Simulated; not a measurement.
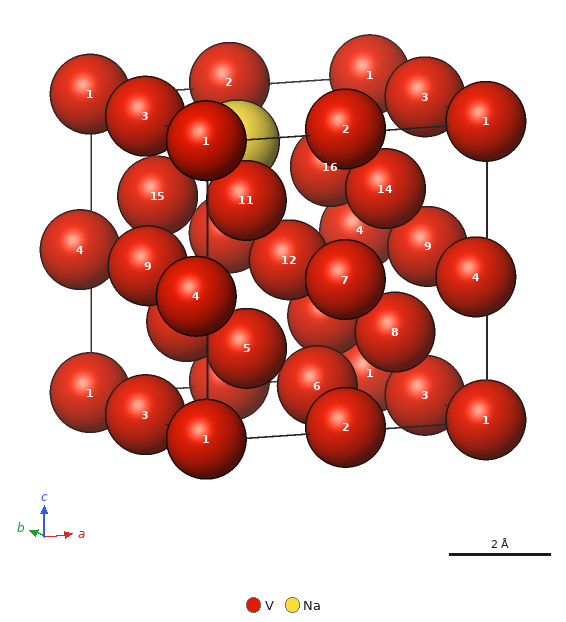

Figure 1. The input geometry (spheres-only view of the cell of the calculation, seen slightly off an axis; atoms are numbered from 1 in the order of the input).

**Run report: NaV$_{16}$, molecular dynamics (part 1 of 4)**

- system: NaV$_{16}$ (defect cell, 17 atoms in the cell)
- method: DFT PBEsol, scalar-relativistic, plane waves, PAW, no spin polarisation

It belongs to a series of runs on one base structure; here: dynamics from the start. Figures and captions count atoms from 1; the log counts them from 0 in places.

## What the program printed
```
Warning: md: disabling space-group detection — thermal motion breaks the input geometry's symmetry, so no spatial operation reduces the k-mesh or symmetrises the density; time reversal is kept, so that k and −k are solved as one point where they differ and the mesh holds both, and exact exchange and, on two spinor components, a DFT+U term hold to it where the run has them: on two components no moment then forms, and a state that bears one, which a typed moment (crystal.atoms[].spin; refused beside efield: under a hybrid functional) reaches, can lie lower, under hf by electronvolts; crystal.symmetry.detect: false (a key that needs symmetry detection or time reversal refuses this as the deck is read) with time_reversal: false beside it drops time reversal too
band count auto-derived: 133 (N_el = 217.0; filled up to band 109; 131 by the electrons, moments and atoms)
Engine: dft, aarch64-unknown-linux-gnu
Pseudopotentials: kind: paw
Pseudopotential: V, paw, valence charge 13, recommended cutoff 420 eV (normal), V.paw
Pseudopotential: Na, paw, valence charge 9, recommended cutoff 420 eV (normal), Na.paw
Functional definition: PBEsol
  exchange = pbesol_x
  correlation = pbesol_c
Crystal: 17 atoms, lattice volume = 220.349 Å³
Basis set: ecut = 420 eV, 4337 PW (Γ), exchange–correlation on 90×90×90 points (8 copies of the dense FFT grid, shifted against one another)
Bands: 133, of which v1, the nominal top of the filled ones, is band 109 counted from 1 (108 counted from 0)
Symmetry: 1 space group operations
k-points: 8
Non-local potential: V, projectors of the file, l = 0: 3, l = 1: 2, l = 2: 3, l = 3: 1
Non-local potential: Na, projectors of the file, l = 0: 3, l = 1: 2, l = 2: 1
PAW form: soft (Blöchl's): semilocal exchange-correlation on the pseudo side does not see the compensation charge
PAW frozen core: V, regenerated for the run's functional, and the local potential with it (the file was generated under x = pbe(κ = 0.804, μ = 0.2195149727645171), c = pbe(β = 0.06672455060314922))
PAW frozen core: Na, regenerated for the run's functional, and the local potential with it (the file was generated under x = pbe(κ = 0.804, μ = 0.2195149727645171), c = pbe(β = 0.06672455060314922))
PAW one-centre angular grid: V, 590 points (default); XC on 64 Gauss nodes
PAW one-centre angular grid: Na, 110 points (default); XC on 64 Gauss nodes
Initial density: superposition of atomic densities (neutral atoms: chi_scale 0, normalization atom), corrected by the library's trained network
Initial wavefunctions: pseudopotential atomic-orbital guess
Functional: x = pbesol(κ = 0.804, μ = 0.12345679012345678), c = pbesol(β = 0.046)
SCF iter   1: F=—  HF=-47634.178532 eV  |F-HF|=—  |Δ(HF+E_count)|=         —  Δρ=2.36e-2  dr2=1.90e0  ethr=1.77e-3  ⟨swp⟩=5.9  Hψ=3830  notcnv=0
preconditioner: auto → Kerker (q_TF=auto, 2.721 Å⁻¹)  [metal: Δε(μ)=0.057 eV  Ē_g=3.216 eV  σ=0.150 eV  W_gap=0.09  n_scr=80 (ndim 8)  ℏωp=22.5 eV  f_vac=0.000  D(μ)=19.22/eV (n_scr^D=250)]
SCF iter   2: F=—  HF=-47634.052147 eV  |F-HF|=—  |Δ(HF+E_count)|=   1.26e-1  Δρ=9.65e-3  dr2=3.57e-1  ethr=8.76e-4  ⟨swp⟩=2.1  Hψ=1321  notcnv=0
SCF iter   3: F=—  HF=-47634.022933 eV  |F-HF|=—  |Δ(HF+E_count)|=   2.92e-2  Δρ=1.56e-3  dr2=8.14e-3  ethr=1.65e-4  ⟨swp⟩=2.0  Hψ=1183  notcnv=0
SCF iter   4: F=—  HF=-47634.021645 eV  |F-HF|=—  |Δ(HF+E_count)|=   1.29e-3  Δρ=4.77e-4  dr2=9.65e-4  ethr=3.75e-6  ⟨swp⟩=2.0  Hψ=1445  notcnv=0
SCF iter   5: F=—  HF=-47634.021429 eV  |F-HF|=—  |Δ(HF+E_count)|=   2.16e-4  Δρ=1.92e-4  dr2=1.23e-4  ethr=4.45e-7  ⟨swp⟩=2.2  Hψ=1808  notcnv=0
SCF iter   6: F=—  HF=-47634.021415 eV  |F-HF|=—  |Δ(HF+E_count)|=   1.43e-5  Δρ=8.78e-5  dr2=1.95e-5  ethr=5.65e-8  ⟨swp⟩=2.0  Hψ=1507  notcnv=0
SCF iter   7: F=—  HF=-47634.021425 eV  |F-HF|=—  |Δ(HF+E_count)|=   1.03e-5  Δρ=2.62e-5  dr2=1.74e-6  ethr=9.00e-9  ⟨swp⟩=2.0  Hψ=1820  notcnv=0
SCF iter   8: F=—  HF=-47634.021259 eV  |F-HF|=—  |Δ(HF+E_count)|=   1.66e-4  Δρ=8.95e-6  dr2=3.21e-7  ethr=8.00e-10  ⟨swp⟩=2.0  Hψ=1814  notcnv=0
SCF iter   9: F=-47634.021259 eV  HF=-47634.021259 eV  |F-HF|=4.80e-9  |Δ(HF+E_count)|=   3.76e-8  Δρ=1.69e-6  dr2=5.92e-9  ethr=7.83e-12  ⟨swp⟩=3.0  Hψ=3894  notcnv=0
SCF 1 converged in 9 iterations: F = -47634.021259 eV  dr2 = 5.92e-9
  greatest PAW one-centre occupation: 1.007 electrons in one spin orbital (limit 2), on the Na atom at site 16 (counted from 0), in its partial waves of l = 1
md step     0: t =     0.00 fs  T =  1129.4 K  F+E_penalty+E_count = -47634.02125939 eV  E_kin = 2.481792 eV  (9 SCF iters)
Initial density: handed on by an earlier stage of this run
Initial wavefunctions: those handed on with the density
iter 1 solved again at ethr=4.08e-5 eV; its pass at ethr=3.10e-3 eV (dr2=8.86e-2 eV) is discarded
SCF iter   1: F=—  HF=-47634.009284 eV  |F-HF|=—  |Δ(HF+E_count)|=         —  Δρ=4.53e-3  dr2=9.05e-2  ethr=4.08e-5  ⟨swp⟩=1.1  Hψ=4755  notcnv=0
preconditioner: auto → Kerker (q_TF=auto, 2.721 Å⁻¹)  [metal: Δε(μ)=0.078 eV  Ē_g=3.180 eV  σ=0.150 eV  W_gap=0.13  n_scr=80 (ndim 8)  ℏωp=22.5 eV  f_vac=0.000  D(μ)=19.55/eV (n_scr^D=250)]
SCF iter   2: F=—  HF=-47634.003732 eV  |F-HF|=—  |Δ(HF+E_count)|=   5.55e-3  Δρ=2.01e-3  dr2=1.94e-2  ethr=4.08e-5  ⟨swp⟩=1.2  Hψ=1066  notcnv=0
SCF iter   3: F=—  HF=-47634.001683 eV  |F-HF|=—  |Δ(HF+E_count)|=   2.05e-3  Δρ=3.94e-4  dr2=6.57e-4  ethr=8.95e-6  ⟨swp⟩=1.1  Hψ=1074  notcnv=0
SCF iter   4: F=—  HF=-47634.001578 eV  |F-HF|=—  |Δ(HF+E_count)|=   1.05e-4  Δρ=1.51e-4  dr2=7.04e-5  ethr=3.03e-7  ⟨swp⟩=2.0  Hψ=1414  notcnv=0
SCF iter   5: F=—  HF=-47634.001565 eV  |F-HF|=—  |Δ(HF+E_count)|=   1.33e-5  Δρ=2.66e-5  dr2=1.82e-6  ethr=3.24e-8  ⟨swp⟩=2.0  Hψ=1402  notcnv=0
SCF iter   6: F=—  HF=-47634.001385 eV  |F-HF|=—  |Δ(HF+E_count)|=   1.80e-4  Δρ=1.20e-5  dr2=4.32e-7  ethr=8.38e-10  ⟨swp⟩=2.1  Hψ=1479  notcnv=0
SCF iter   7: F=—  HF=-47634.001385 eV  |F-HF|=—  |Δ(HF+E_count)|=   4.31e-8  Δρ=3.31e-6  dr2=3.86e-8  ethr=1.99e-10  ⟨swp⟩=2.0  Hψ=1366  notcnv=0
SCF iter   8: F=-47634.001385 eV  HF=-47634.001385 eV  |F-HF|=6.40e-9  |Δ(HF+E_count)|=   3.06e-9  Δρ=1.35e-6  dr2=7.51e-9  ethr=7.83e-12  ⟨swp⟩=3.5  Hψ=2826  notcnv=0
SCF 2 converged in 8 iterations: F = -47634.001385 eV  dr2 = 7.51e-9
md step     1: t =     2.00 fs  T =  1135.0 K  F+E_penalty+E_count = -47634.00138502 eV  E_kin = 2.493985 eV  (8 SCF iters)
[... from here on the SCF iterations and repeated set-up lines of each step are left out, up to the last step ...]
md step     2: t =     4.00 fs  T =  1074.0 K  F+E_penalty+E_count = -47633.94461177 eV  E_kin = 2.360109 eV  (8 SCF iters)
md step     3: t =     6.00 fs  T =  1157.4 K  F+E_penalty+E_count = -47633.85316689 eV  E_kin = 2.543367 eV  (8 SCF iters)
md step     4: t =     8.00 fs  T =  1125.6 K  F+E_penalty+E_count = -47633.72939121 eV  E_kin = 2.473314 eV  (8 SCF iters)
md step     5: t =    10.00 fs  T =  1144.7 K  F+E_penalty+E_count = -47633.57685409 eV  E_kin = 2.515310 eV  (6 SCF iters)
md step     6: t =    12.00 fs  T =  1071.7 K  F+E_penalty+E_count = -47633.40165427 eV  E_kin = 2.355077 eV  (6 SCF iters)
md step     7: t =    14.00 fs  T =   918.3 K  F+E_penalty+E_count = -47633.21833401 eV  E_kin = 2.017921 eV  (6 SCF iters)
md step     8: t =    16.00 fs  T =   886.1 K  F+E_penalty+E_count = -47633.03059029 eV  E_kin = 1.947033 eV  (6 SCF iters)
md step     9: t =    18.00 fs  T =   888.7 K  F+E_penalty+E_count = -47632.84241915 eV  E_kin = 1.952779 eV  (6 SCF iters)
md step    10: t =    20.00 fs  T =   849.9 K  F+E_penalty+E_count = -47632.66302077 eV  E_kin = 1.867488 eV  (8 SCF iters)
md step    11: t =    22.00 fs  T =   805.2 K  F+E_penalty+E_count = -47632.49298156 eV  E_kin = 1.769313 eV  (6 SCF iters)
md step    12: t =    24.00 fs  T =   832.7 K  F+E_penalty+E_count = -47632.33068913 eV  E_kin = 1.829866 eV  (6 SCF iters)
md step    13: t =    26.00 fs  T =   764.4 K  F+E_penalty+E_count = -47632.17670500 eV  E_kin = 1.679816 eV  (7 SCF iters)
md step    14: t =    28.00 fs  T =   675.7 K  F+E_penalty+E_count = -47632.04075864 eV  E_kin = 1.484887 eV  (6 SCF iters)
md step    15: t =    30.00 fs  T =   634.4 K  F+E_penalty+E_count = -47631.93311170 eV  E_kin = 1.394026 eV  (6 SCF iters)
md step    16: t =    32.00 fs  T =   586.3 K  F+E_penalty+E_count = -47631.85047025 eV  E_kin = 1.288451 eV  (6 SCF iters)
md step    17: t =    34.00 fs  T =   619.6 K  F+E_penalty+E_count = -47631.78069892 eV  E_kin = 1.361584 eV  (6 SCF iters)
md step    18: t =    36.00 fs  T =   613.4 K  F+E_penalty+E_count = -47631.73309401 eV  E_kin = 1.347915 eV  (6 SCF iters)
md step    19: t =    38.00 fs  T =   584.8 K  F+E_penalty+E_count = -47631.71252856 eV  E_kin = 1.285080 eV  (6 SCF iters)
md step    20: t =    40.00 fs  T =   604.7 K  F+E_penalty+E_count = -47631.71899515 eV  E_kin = 1.328771 eV  (8 SCF iters)
md step    21: t =    42.00 fs  T =   501.3 K  F+E_penalty+E_count = -47631.75210190 eV  E_kin = 1.101646 eV  (6 SCF iters)
md step    22: t =    44.00 fs  T =   507.9 K  F+E_penalty+E_count = -47631.80194737 eV  E_kin = 1.116085 eV  (6 SCF iters)
md step    23: t =    46.00 fs  T =   510.9 K  F+E_penalty+E_count = -47631.86171205 eV  E_kin = 1.122576 eV  (6 SCF iters)
md step    24: t =    48.00 fs  T =   534.2 K  F+E_penalty+E_count = -47631.92883639 eV  E_kin = 1.173849 eV  (6 SCF iters)
md step    25: t =    50.00 fs  T =   665.5 K  F+E_penalty+E_count = -47632.01298863 eV  E_kin = 1.462461 eV  (6 SCF iters)
md step    26: t =    52.00 fs  T =   749.4 K  F+E_penalty+E_count = -47632.11454216 eV  E_kin = 1.646805 eV  (6 SCF iters)
md step    27: t =    54.00 fs  T =   799.8 K  F+E_penalty+E_count = -47632.22670410 eV  E_kin = 1.757449 eV  (6 SCF iters)
md step    28: t =    56.00 fs  T =   843.3 K  F+E_penalty+E_count = -47632.34582315 eV  E_kin = 1.853137 eV  (7 SCF iters)
md step    29: t =    58.00 fs  T =   854.8 K  F+E_penalty+E_count = -47632.46030094 eV  E_kin = 1.878442 eV  (6 SCF iters)
md step    30: t =    60.00 fs  T =  1024.0 K  F+E_penalty+E_count = -47632.56497639 eV  E_kin = 2.250094 eV  (9 SCF iters)
md step    31: t =    62.00 fs  T =  1069.3 K  F+E_penalty+E_count = -47632.64686838 eV  E_kin = 2.349682 eV  (6 SCF iters)
md step    32: t =    64.00 fs  T =  1113.2 K  F+E_penalty+E_count = -47632.70614511 eV  E_kin = 2.446276 eV  (6 SCF iters)
md step    33: t =    66.00 fs  T =  1174.8 K  F+E_penalty+E_count = -47632.74846096 eV  E_kin = 2.581479 eV  (7 SCF iters)
md step    34: t =    68.00 fs  T =  1173.0 K  F+E_penalty+E_count = -47632.76070410 eV  E_kin = 2.577539 eV  (6 SCF iters)
md step    35: t =    70.00 fs  T =  1299.9 K  F+E_penalty+E_count = -47632.74251485 eV  E_kin = 2.856319 eV  (6 SCF iters)
md step    36: t =    72.00 fs  T =  1206.8 K  F+E_penalty+E_count = -47632.69716371 eV  E_kin = 2.651776 eV  (6 SCF iters)
md step    37: t =    74.00 fs  T =  1232.1 K  F+E_penalty+E_count = -47632.62709152 eV  E_kin = 2.707478 eV  (6 SCF iters)
md step    38: t =    76.00 fs  T =  1095.4 K  F+E_penalty+E_count = -47632.53884680 eV  E_kin = 2.407055 eV  (6 SCF iters)
md step    39: t =    78.00 fs  T =  1056.2 K  F+E_penalty+E_count = -47632.44922188 eV  E_kin = 2.320900 eV  (7 SCF iters)
md step    40: t =    80.00 fs  T =  1122.3 K  F+E_penalty+E_count = -47632.36206515 eV  E_kin = 2.466188 eV  (8 SCF iters)
md step    41: t =    82.00 fs  T =  1110.8 K  F+E_penalty+E_count = -47632.27611398 eV  E_kin = 2.440832 eV  (6 SCF iters)
md step    42: t =    84.00 fs  T =  1104.1 K  F+E_penalty+E_count = -47632.20026929 eV  E_kin = 2.426177 eV  (6 SCF iters)
md step    43: t =    86.00 fs  T =  1022.9 K  F+E_penalty+E_count = -47632.14387326 eV  E_kin = 2.247684 eV  (6 SCF iters)
md step    44: t =    88.00 fs  T =  1032.1 K  F+E_penalty+E_count = -47632.09395709 eV  E_kin = 2.267949 eV  (6 SCF iters)
md step    45: t =    90.00 fs  T =  1047.7 K  F+E_penalty+E_count = -47632.04797048 eV  E_kin = 2.302201 eV  (7 SCF iters)
md step    46: t =    92.00 fs  T =  1067.3 K  F+E_penalty+E_count = -47632.00788308 eV  E_kin = 2.345342 eV  (6 SCF iters)
md step    47: t =    94.00 fs  T =  1060.0 K  F+E_penalty+E_count = -47631.95722572 eV  E_kin = 2.329361 eV  (6 SCF iters)
md step    48: t =    96.00 fs  T =  1042.1 K  F+E_penalty+E_count = -47631.89620047 eV  E_kin = 2.289930 eV  (7 SCF iters)
md step    49: t =    98.00 fs  T =  1035.1 K  F+E_penalty+E_count = -47631.83343170 eV  E_kin = 2.274536 eV  (7 SCF iters)
md step    50: t =   100.00 fs  T =   974.0 K  F+E_penalty+E_count = -47631.77944131 eV  E_kin = 2.140349 eV  (9 SCF iters)
md step    51: t =   102.00 fs  T =  1016.1 K  F+E_penalty+E_count = -47631.73245000 eV  E_kin = 2.232712 eV  (6 SCF iters)
md step    52: t =   104.00 fs  T =   905.4 K  F+E_penalty+E_count = -47631.67347213 eV  E_kin = 1.989500 eV  (6 SCF iters)
md step    53: t =   106.00 fs  T =   910.5 K  F+E_penalty+E_count = -47631.59825066 eV  E_kin = 2.000681 eV  (6 SCF iters)
md step    54: t =   108.00 fs  T =   821.6 K  F+E_penalty+E_count = -47631.52534375 eV  E_kin = 1.805442 eV  (6 SCF iters)
md step    55: t =   110.00 fs  T =   785.1 K  F+E_penalty+E_count = -47631.45497554 eV  E_kin = 1.725264 eV  (6 SCF iters)
md step    56: t =   112.00 fs  T =   772.4 K  F+E_penalty+E_count = -47631.37228663 eV  E_kin = 1.697319 eV  (6 SCF iters)
md step    57: t =   114.00 fs  T =   746.8 K  F+E_penalty+E_count = -47631.28839508 eV  E_kin = 1.641085 eV  (6 SCF iters)
md step    58: t =   116.00 fs  T =   674.7 K  F+E_penalty+E_count = -47631.21902994 eV  E_kin = 1.482677 eV  (7 SCF iters)
md step    59: t =   118.00 fs  T =   691.8 K  F+E_penalty+E_count = -47631.17007626 eV  E_kin = 1.520095 eV  (6 SCF iters)
md step    60: t =   120.00 fs  T =   803.7 K  F+E_penalty+E_count = -47631.14266404 eV  E_kin = 1.766109 eV  (8 SCF iters)
md step    61: t =   122.00 fs  T =   772.6 K  F+E_penalty+E_count = -47631.14358648 eV  E_kin = 1.697667 eV  (7 SCF iters)
md step    62: t =   124.00 fs  T =   950.5 K  F+E_penalty+E_count = -47631.17105229 eV  E_kin = 2.088741 eV  (7 SCF iters)
md step    63: t =   126.00 fs  T =   845.1 K  F+E_penalty+E_count = -47631.21450658 eV  E_kin = 1.857116 eV  (6 SCF iters)
md step    64: t =   128.00 fs  T =   900.2 K  F+E_penalty+E_count = -47631.27348292 eV  E_kin = 1.978063 eV  (7 SCF iters)
md step    65: t =   130.00 fs  T =   965.6 K  F+E_penalty+E_count = -47631.33823954 eV  E_kin = 2.121786 eV  (6 SCF iters)
md step    66: t =   132.00 fs  T =  1026.9 K  F+E_penalty+E_count = -47631.41347630 eV  E_kin = 2.256486 eV  (6 SCF iters)
md step    67: t =   134.00 fs  T =  1074.0 K  F+E_penalty+E_count = -47631.50224798 eV  E_kin = 2.360015 eV  (6 SCF iters)
md step    68: t =   136.00 fs  T =  1108.9 K  F+E_penalty+E_count = -47631.58253462 eV  E_kin = 2.436693 eV  (6 SCF iters)
md step    69: t =   138.00 fs  T =  1262.5 K  F+E_penalty+E_count = -47631.64571820 eV  E_kin = 2.774223 eV  (6 SCF iters)
md step    70: t =   140.00 fs  T =  1245.1 K  F+E_penalty+E_count = -47631.68787292 eV  E_kin = 2.735969 eV  (8 SCF iters)
md step    71: t =   142.00 fs  T =  1236.4 K  F+E_penalty+E_count = -47631.70942678 eV  E_kin = 2.716901 eV  (7 SCF iters)
md step    72: t =   144.00 fs  T =  1217.0 K  F+E_penalty+E_count = -47631.72070856 eV  E_kin = 2.674344 eV  (6 SCF iters)
md step    73: t =   146.00 fs  T =  1217.4 K  F+E_penalty+E_count = -47631.73177119 eV  E_kin = 2.675227 eV  (6 SCF iters)
md step    74: t =   148.00 fs  T =  1195.3 K  F+E_penalty+E_count = -47631.73774091 eV  E_kin = 2.626478 eV  (6 SCF iters)
md step    75: t =   150.00 fs  T =  1170.4 K  F+E_penalty+E_count = -47631.73593970 eV  E_kin = 2.571867 eV  (6 SCF iters)
md step    76: t =   152.00 fs  T =  1205.9 K  F+E_penalty+E_count = -47631.73587440 eV  E_kin = 2.649894 eV  (7 SCF iters)
md step    77: t =   154.00 fs  T =  1177.7 K  F+E_penalty+E_count = -47631.73055352 eV  E_kin = 2.587907 eV  (6 SCF iters)
md step    78: t =   156.00 fs  T =  1190.8 K  F+E_penalty+E_count = -47631.71731549 eV  E_kin = 2.616590 eV  (6 SCF iters)
md step    79: t =   158.00 fs  T =  1135.8 K  F+E_penalty+E_count = -47631.70409629 eV  E_kin = 2.495815 eV  (6 SCF iters)
```

Run time: the PBEsol dynamics run behind this (17 atoms in its input) took 16 min of wall time on 2 threads of Arm Neoverse V1. Launch command: `dft run input.yaml --threads 2 --pin off --max-ram 5120MiB --backend cpu --events-out ev --progress --plain --runs-dir out`. The host was shared, and the program was a development build.
